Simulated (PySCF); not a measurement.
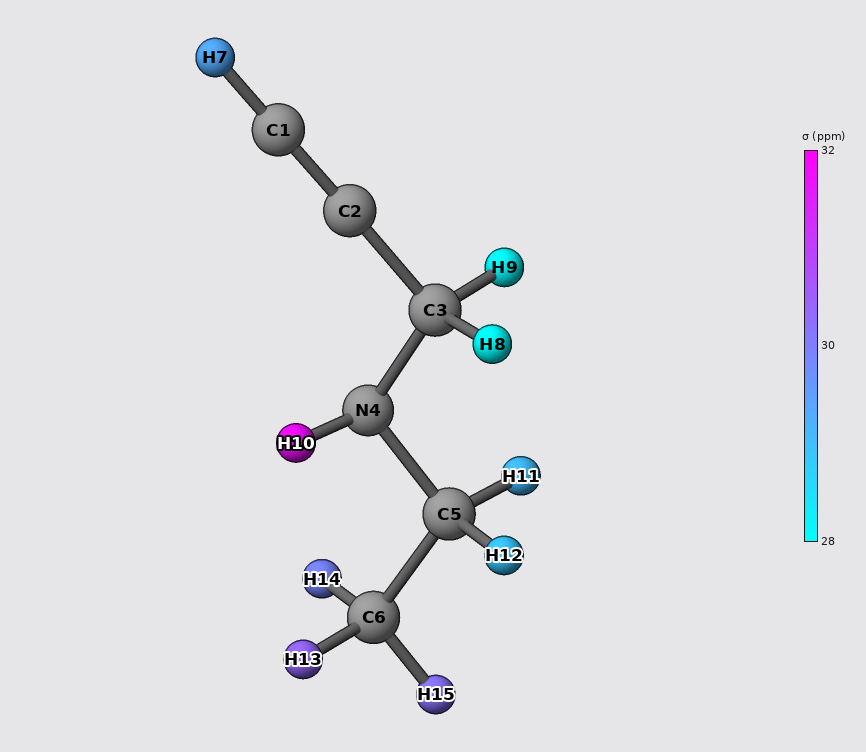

Atoms are coloured by their isotropic NMR shieldings (H only, the others grey). The geometry was computed by an optimisation with PBE0-D3(BJ)/def2-SVP. No frequency run is at hand to confirm it as a minimum. Properties computed with GIAO mPW1PW91/pcSseg-1 NMR shielding, non-relativistic, gas phase (PySCF 2.14.0).

**Which H atom is the most shielded (lowest chemical shift)?**

H10 (31.78 ppm).

**Which H atom is the least shielded (highest chemical shift)?**

H8 (28.01 ppm).

**How wide is the range of H shifts?**

3.77 ppm.

List the isotropic NMR shieldings of the H atoms.

| atom | σ (ppm) |
| --- | --- |
| H7 | 29.31 |
| H8 | 28.01 |
| H9 | 28.07 |
| H10 | 31.78 |
| H11 | 29.04 |
| H12 | 28.88 |
| H13 | 30.37 |
| H14 | 29.89 |
| H15 | 30.16 |

Run time: the mPW1PW91/pcSseg-1 NMR shielding run behind this (15 atoms in its input) took 12 s (wall time) on one thread (processor not recorded).
